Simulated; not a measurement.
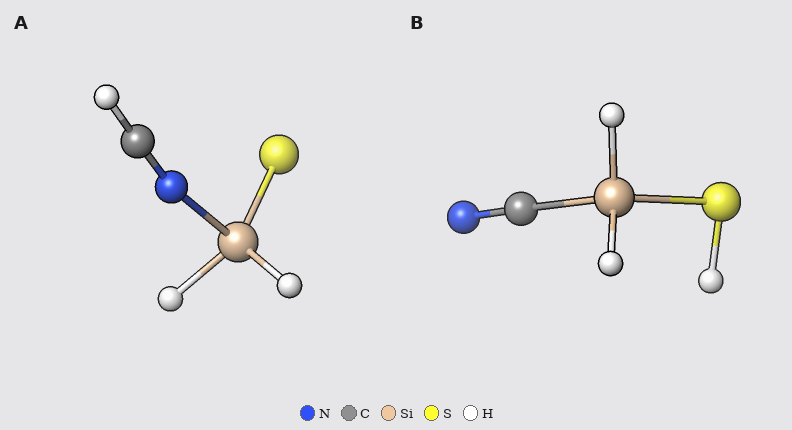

2 stationary structures of one formula. Geometries: PBE0-D4/def2-TZVP. Electronic energies: PBE0-D4/def2-TZVP, without zero-point energy. No frequency run is at hand to confirm each as a minimum. Each is one conformer, not always the lowest.

> Rank them by energy, lowest first.

B is lowest (C1); A lies 24.6 kcal/mol above it (Cs).

Run times: of two timed runs behind this (inputs of 7 atoms), the shorter took 22 s of wall time and the longer 24 s, on 2 threads of Intel Xeon Platinum 8488C. The hosts were shared, and the program was a development build.
